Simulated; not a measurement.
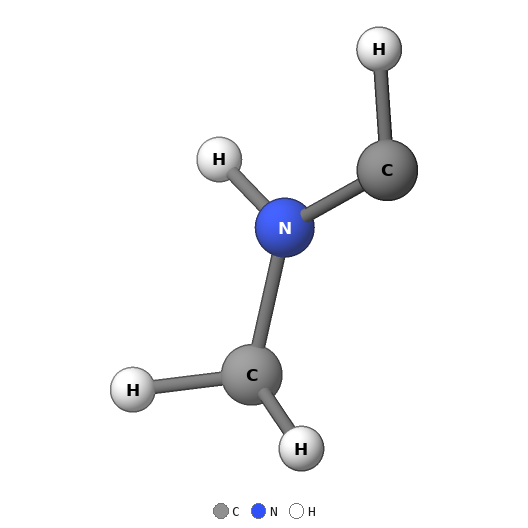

Charge −1, singlet. Computed geometry: PBE0-D4/def2-TZVPD optimisation. No frequency run is at hand to confirm it as a minimum. Level of theory: RKS r2SCAN-D4/def2-TZVPPD.

What is the dispersion correction?

−2.5 kJ/mol.

The r2SCAN-D4/def2-TZVPPD run behind this (7 atoms in its input) took 3.3 s of wall time on 2 threads of Arm Neoverse V1. The host was shared with other jobs. The program was a development build.
